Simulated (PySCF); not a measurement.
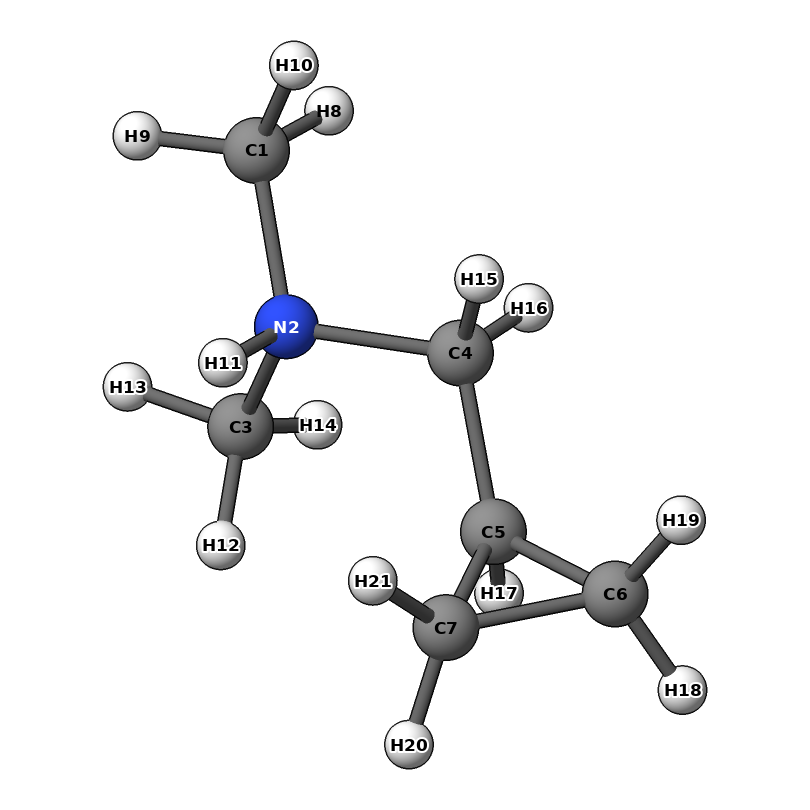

The questions are on isotropic NMR shieldings of the C atoms. The species has charge +1 and is a spin singlet. Geometry: a frame of a GFN2-xTB molecular-dynamics simulation, not a minimum. Level of theory: GIAO PBE0/pcSseg-1 NMR shielding, non-relativistic, gas phase (PySCF 2.14.0).

Give the isotropic NMR shieldings of the C atoms atom by atom.

```json
{"atom": "C1", "σ (ppm)": "135.2"}
{"atom": "C3", "σ (ppm)": "143.0"}
{"atom": "C4", "σ (ppm)": "112.7"}
{"atom": "C5", "σ (ppm)": "175.6"}
{"atom": "C6", "σ (ppm)": "181.2"}
{"atom": "C7", "σ (ppm)": "182.3"}
```

Timing: the PBE0/pcSseg-1 NMR shielding run behind this (21 atoms in its input) took 69 s on one thread (processor not recorded).
